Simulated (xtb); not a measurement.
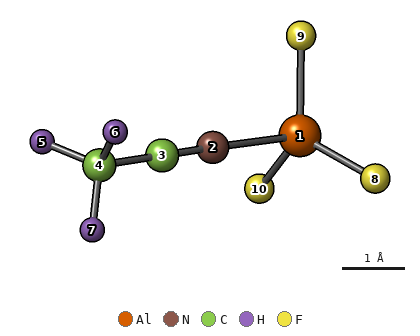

**Figure 1.** The starting structure (ball-and-stick view, seen at a tilt; atoms are numbered from 1 in the order of the input). Sticks mark near contacts.

Run report: C2H3AlF3N, geometry relaxation (part 1 of 3)

- system: C2H3AlF3N (Al(NCMe)F3)
- method: GFN2-xTB, ALPB solvent toluene (xtb 6.7.1 later snapshot)

The geometry was optimised with GFN2-xTB.

### Log
```
* xtb version 6.7.1
   ID    Z sym.   atoms
    1   13 al     1
    2    7 n      2
    3    6 c      3, 4
    4    1 h      5-7
    5    9 f      8-10

           -------------------------------------------------
          |                Calculation Setup                |
           -------------------------------------------------

          program call               : xtb mol.coord --alpb toluene -I input.inp -o
          coordinate file            : mol.coord
          omp threads                :                     1

           -------------------------------------------------
          |                 G F N 2 - x T B                 |
           -------------------------------------------------

      * Hamiltonian:
        H0-scaling (s, p, d)           1.850000    2.230000    2.230000
        zeta-weighting                 0.500000
      * Dispersion:
        s8                             2.700000
        a1                             0.520000
        a2                             5.000000
        s9                             5.000000
      * Repulsion:
        kExp                           1.500000    1.000000
        rExp                           1.000000
      * Coulomb:
        alpha                          2.000000
        third order                    shell-resolved
        anisotropic                    true
        a3                             3.000000
        a5                             4.000000
        cn-shift                       1.200000
        cn-exp                         4.000000
        max-rad                        5.000000

      * Solvation model:               ALPB
        Solvent                        toluene
        Parameter file                 internal GFN2-xTB/ALPB
        Dielectric constant                7.0000E+00
        Reference state                gsolv [1 M gas/solution]
        Free energy shift                  2.2081E-03 Eh       1.3856E+00 kcal/mol
        Temperature                        2.9815E+02 K
        Density                            8.6700E-01 kg/L
        Solvent mass                       7.8110E+01 g/mol
        Interaction kernel             P16
        Born radius scaling (c1)           1.7172E+00
        Born radii integrator          GBOBC
        Born offset                        0.0000E+00 a0       0.0000E+00 AA
        H-bond correction              false
        Ion screening                  false
        Surface tension                    1.0000E-05 Eh       1.5569E+01 dyn/cm
        Grid points                              5810 per atom

          ...................................................
          :                      SETUP                      :
          :.................................................:
          :  # basis functions                  37          :
          :  # atomic orbitals                  36          :
          :  # shells                           18          :
          :  # electrons                        40          :
          :  max. iterations                   250          :
          :  Hamiltonian                  GFN2-xTB          :
          :  restarted?                      false          :
          :  GBSA solvation                   true          :
          :  PC potential                    false          :
          :  electronic temp.          300.0000000     K    :
          :  accuracy                    1.0000000          :
          :  -> integral cutoff          0.2500000E+02      :
          :  -> integral neglect         0.1000000E-07      :
          :  -> SCF convergence          0.1000000E-05 Eh   :
          :  -> wf. convergence          0.1000000E-03 e    :
          :  Broyden damping             0.4000000          :
          :  net charge                          0          :
          :  unpaired electrons                  0          :
          ...................................................

 iter      E             dE          RMSdq      gap      omega  full diag
   1    -24.4167797 -0.244168E+02  0.825E+00    6.86       0.0  T
   2    -24.4771683 -0.603886E-01  0.709E+00    6.28       1.0  T
   3    -24.4877647 -0.105964E-01  0.510E+00    6.00       1.0  T
   4    -24.4792769  0.848780E-02  0.135E+00    5.01       1.0  T
   5    -24.4926494 -0.133724E-01  0.500E-01    5.22       1.0  T
   6    -24.4930232 -0.373894E-03  0.235E-01    5.24       1.0  T
   7    -24.4930917 -0.684310E-04  0.745E-02    5.23       1.0  T
   8    -24.4930916  0.738721E-07  0.645E-02    5.24       1.0  T
   9    -24.4930988 -0.722570E-05  0.494E-03    5.24       6.4  T
  10    -24.4930988 -0.224848E-07  0.636E-04    5.24      49.7  T
  11    -24.4930988 -0.395005E-09  0.559E-04    5.24      56.6  T

   *** convergence criteria satisfied after 11 iterations ***

         #    Occupation            Energy/Eh            Energy/eV
      -------------------------------------------------------------
         1        2.0000           -0.8025283             -21.8379
       ...           ...                  ...                  ...
        14        2.0000           -0.5002298             -13.6119
        15        2.0000           -0.4928690             -13.4116
        16        2.0000           -0.4928461             -13.4110
        17        2.0000           -0.4892074             -13.3120
        18        2.0000           -0.4844071             -13.1814
        19        2.0000           -0.4843720             -13.1804
        20        2.0000           -0.4807892             -13.0829 (HOMO)
        21                         -0.2880642              -7.8386 (LUMO)
        22                         -0.2880619              -7.8386
        23                         -0.1382901              -3.7631
        24                         -0.0240649              -0.6548
        25                         -0.0001108              -0.0030
       ...                                ...                  ...
        36                          1.1818013              32.1585
      -------------------------------------------------------------
                  HL-Gap            0.1927250 Eh            5.2443 eV
             Fermi-level           -0.3844267 Eh          -10.4608 eV

 SCC (total)                   0 d,  0 h,  0 min,  0.006 sec
 SCC setup                      ...        0 min,  0.001 sec ( 18.098%)
 Dispersion                     ...        0 min,  0.000 sec (  0.575%)
 classical contributions        ...        0 min,  0.000 sec (  0.109%)
 integral evaluation            ...        0 min,  0.001 sec ( 11.501%)
 iterations                     ...        0 min,  0.003 sec ( 47.209%)
 molecular gradient             ...        0 min,  0.001 sec ( 21.533%)
 printout                       ...        0 min,  0.000 sec (  0.806%)

         :::::::::::::::::::::::::::::::::::::::::::::::::::::
         ::                     SUMMARY                     ::
         :::::::::::::::::::::::::::::::::::::::::::::::::::::
         :: total energy             -24.266801725072 Eh    ::
         :: w/o Gsasa/hb/shift       -24.260887574125 Eh    ::
         :: gradient norm              0.021734223361 Eh/a0 ::
         :: HOMO-LUMO gap              5.244314157094 eV    ::
         ::.................................................::
         :: SCC energy               -24.493095870152 Eh    ::
         :: -> isotropic ES            0.127868612883 Eh    ::
         :: -> anisotropic ES         -0.003936633390 Eh    ::
         :: -> anisotropic XC          0.016632246856 Eh    ::
         :: -> dispersion             -0.004561790932 Eh    ::
         :: -> Gsolv                  -0.022913897653 Eh    ::
         ::    -> Gelec               -0.016999746707 Eh    ::
         ::    -> Gsasa               -0.008122294085 Eh    ::
         ::    -> Ghb                  0.000000000000 Eh    ::
         ::    -> Gshift               0.002208143139 Eh    ::
         :: repulsion energy           0.226294145080 Eh    ::
         :: add. restraining           0.000000000000 Eh    ::
         :: total charge               0.000000000000 e     ::
         :::::::::::::::::::::::::::::::::::::::::::::::::::::

      -----------------------------------------------------------
     |                   =====================                   |
     |                        A N C O P T                        |
     |                   =====================                   |
     |               Approximate Normal Coordinate               |
     |                Rational Function Optimizer                |
      -----------------------------------------------------------

          ...................................................
          :                      SETUP                      :
          :.................................................:
          :   optimization level            normal          :
          :   max. optcycles                   200          :
          :   ANC micro-cycles                  20          :
          :   degrees of freedom                24          :
          :.................................................:
          :   RF solver                   davidson          :
          :   write xtbopt.log                true          :
          :   linear?                        false          :
          :   energy convergence         0.5000000E-05 Eh   :
          :   grad. convergence          0.1000000E-02 Eh/α :
          :   maximum RF displ.          1.0000000          :
          :   Hlow (freq-cutoff)         0.1000000E-01      :
          :   Hmax (freq-cutoff)         5.0000000          :
          :   S6 in model hess.         20.0000000          :
          ...................................................

generating ANC from exact Hessian ...
Using Lindh-Hessian (1995)
 Shifting diagonal of input Hessian by    9.7346591384203495E-003
 Lowest  eigenvalues of input Hessian
    0.000000    0.000000    0.000000    0.000000    0.000000    0.000000
    0.010000    0.010619    0.013762    0.021222    0.034513    0.039889
    0.050536    0.105023    0.118268    0.125590    0.129470    0.142093
 Highest eigenvalues
    1.099545    1.121178    1.215863    1.778667    1.791607    2.689423

........................................................................
.............................. CYCLE    1 ..............................
........................................................................

 iter      E             dE          RMSdq      gap      omega  full diag
   1    -24.4930989 -0.244931E+02  0.475E-05    5.24       0.0  T
   2    -24.4930989 -0.943956E-11  0.287E-05    5.24    1103.0  T
   3    -24.4930989 -0.534683E-11  0.149E-05    5.24    2120.0  T
     SCC iter.                  ...        0 min,  0.001 sec
     gradient                   ...        0 min,  0.001 sec
 * total energy  :   -24.2668017 Eh     change       -0.1836053E-08 Eh
   gradient norm :     0.0217340 Eh/α   predicted     0.0000000E+00 (-100.00%)
   displ. norm   :     0.0973718 α      lambda       -0.8134759E-03
   maximum displ.:     0.0847168 α      in ANC's #5, #10, #15, ...

........................................................................
.............................. CYCLE    2 ..............................
........................................................................

 iter      E             dE          RMSdq      gap      omega  full diag
   1    -24.4913969 -0.244914E+02  0.429E-01    5.18       0.0  T
   2    -24.4914616 -0.646671E-04  0.393E-01    5.15       1.0  T
   3    -24.4914715 -0.992426E-05  0.271E-01    5.14       1.0  T
   4    -24.4913751  0.963618E-04  0.107E-01    5.08       1.0  T
   5    -24.4914770 -0.101852E-03  0.136E-02    5.10       2.3  T
   6    -24.4914770 -0.676296E-07  0.324E-03    5.10       9.8  T
   7    -24.4914770 -0.197226E-08  0.738E-04    5.11      42.8  T
   8    -24.4914771 -0.420851E-09  0.770E-05    5.11     410.9  T
     SCC iter.                  ...        0 min,  0.002 sec
     gradient                   ...        0 min,  0.001 sec
 * total energy  :   -24.2673779 Eh     change       -0.5762118E-03 Eh
   gradient norm :     0.0088109 Eh/α   predicted    -0.4105935E-03 ( -28.74%)
   displ. norm   :     0.0643094 α      lambda       -0.2927405E-03
   maximum displ.:     0.0505209 α      in ANC's #5, #10, #15, ...

........................................................................
.............................. CYCLE    3 ..............................
........................................................................

 iter      E             dE          RMSdq      gap      omega  full diag
   1    -24.4909034 -0.244909E+02  0.322E-01    5.07       0.0  T
   2    -24.4909365 -0.330990E-04  0.280E-01    5.04       1.0  T
   3    -24.4909374 -0.871806E-06  0.169E-01    5.02       1.0  T
   4    -24.4908997  0.377180E-04  0.703E-02    4.99       1.0  T
   5    -24.4909436 -0.438729E-04  0.108E-02    5.00       2.9  T
   6    -24.4909436 -0.357477E-07  0.192E-03    5.00      16.5  T
   7    -24.4909436 -0.987381E-09  0.685E-04    5.00      46.2  T
   8    -24.4909436 -0.382911E-09  0.625E-05    5.00     505.6  T
     SCC iter.                  ...        0 min,  0.002 sec
     gradient                   ...        0 min,  0.001 sec
 * total energy  :   -24.2675306 Eh     change       -0.1526786E-03 Eh
   gradient norm :     0.0022346 Eh/α   predicted    -0.1469754E-03 (  -3.74%)
   displ. norm   :     0.0125636 α      lambda       -0.1460018E-04
   maximum displ.:     0.0086926 α      in ANC's #5, #3, #15, ...

........................................................................
.............................. CYCLE    4 ..............................
........................................................................

 iter      E             dE          RMSdq      gap      omega  full diag
   1    -24.4907900 -0.244908E+02  0.200E-02    5.00       0.0  T
   2    -24.4907902 -0.164467E-06  0.187E-02    4.99       1.7  T
   3    -24.4907902 -0.116126E-07  0.138E-02    4.99       2.3  T
   4    -24.4907902 -0.462178E-08  0.208E-03    4.99      15.2  T
   5    -24.4907902 -0.374389E-09  0.109E-03    4.99      29.0  T
   6    -24.4907902 -0.312209E-08  0.204E-04    4.99     155.3  T
   7    -24.4907902 -0.253735E-10  0.804E-05    4.99     393.3  T
     SCC iter.                  ...        0 min,  0.002 sec
     gradient                   ...        0 min,  0.001 sec
 * total energy  :   -24.2675407 Eh     change       -0.1012537E-04 Eh
   gradient norm :     0.0009215 Eh/α   predicted    -0.7301759E-05 ( -27.89%)
   displ. norm   :     0.0357155 α      lambda       -0.1443997E-04
   maximum displ.:     0.0284020 α      in ANC's #5, #3, #4, ...

........................................................................
.............................. CYCLE    5 ..............................
........................................................................

 iter      E             dE          RMSdq      gap      omega  full diag
   1    -24.4908917 -0.244909E+02  0.753E-02    4.99       0.0  T
   2    -24.4908934 -0.170907E-05  0.708E-02    4.98       1.0  T
   3    -24.4908935 -0.132485E-06  0.503E-02    4.98       1.0  T
   4    -24.4908926  0.867066E-06  0.113E-02    4.98       2.8  T
   5    -24.4908936 -0.933966E-06  0.389E-03    4.98       8.1  T
   6    -24.4908936 -0.684183E-08  0.489E-04    4.98      64.6  T
   7    -24.4908936 -0.152355E-09  0.111E-04    4.98     285.5  T
     SCC iter.                  ...        0 min,  0.002 sec
     gradient                   ...        0 min,  0.001 sec
 * total energy  :   -24.2675354 Eh     change        0.5379986E-05 Eh
   gradient norm :     0.0020852 Eh/α   predicted    -0.7225433E-05 (-234.30%)
   displ. norm   :     0.0135213 α      lambda       -0.1505124E-04
   maximum displ.:     0.0106472 α      in ANC's #3, #4, #5, ...

........................................................................
.............................. CYCLE    6 ..............................
........................................................................

 iter      E             dE          RMSdq      gap      omega  full diag
   1    -24.4911008 -0.244911E+02  0.279E-02    4.98       0.0  T
   2    -24.4911010 -0.143025E-06  0.174E-02    4.99       1.8  T
   3    -24.4911010 -0.425183E-07  0.395E-03    4.99       8.0  T
   4    -24.4911010 -0.275278E-09  0.149E-03    4.99      21.3  T
   5    -24.4911010  0.653404E-09  0.647E-04    4.99      48.9  T
   6    -24.4911010 -0.164864E-08  0.155E-04    4.99     204.1  T
     SCC iter.                  ...        0 min,  0.002 sec
     gradient                   ...        0 min,  0.001 sec
 * total energy  :   -24.2675448 Eh     change       -0.9483063E-05 Eh
   gradient norm :     0.0005290 Eh/α   predicted    -0.7527316E-05 ( -20.62%)
   displ. norm   :     0.0119971 α      lambda       -0.2535814E-05
   maximum displ.:     0.0101477 α      in ANC's #5, #3, #15, ...

........................................................................
.............................. CYCLE    7 ..............................
........................................................................

 iter      E             dE          RMSdq      gap      omega  full diag
   1    -24.4909216 -0.244909E+02  0.249E-02    4.99       0.0  T
   2    -24.4909218 -0.198791E-06  0.251E-02    4.99       1.3  T
   3    -24.4909218 -0.185431E-07  0.211E-02    4.99       1.5  T
   4    -24.4909216  0.186449E-06  0.463E-03    4.99       6.8  T
   5    -24.4909218 -0.192078E-06  0.882E-04    4.99      35.8  T
   6    -24.4909218 -0.606018E-09  0.185E-04    4.99     171.0  T
     SCC iter.                  ...        0 min,  0.002 sec
     gradient                   ...        0 min,  0.001 sec
 * total energy  :   -24.2675456 Eh     change       -0.7990782E-06 Eh
   gradient norm :     0.0003945 Eh/α   predicted    -0.1268601E-05 (  58.76%)
   displ. norm   :     0.0048419 α      lambda       -0.6074659E-06
   maximum displ.:     0.0041229 α      in ANC's #5, #15, #4, ...

   *** GEOMETRY OPTIMIZATION CONVERGED AFTER 7 ITERATIONS ***
```

The xtb run behind this (10 atoms in its input) took 0.07 s on one thread of Arm Neoverse V2. Launch command: `xtb mol.coord --alpb toluene -I input.inp -o | tee xtb.out`. The host was shared with other jobs, which can slow a run.
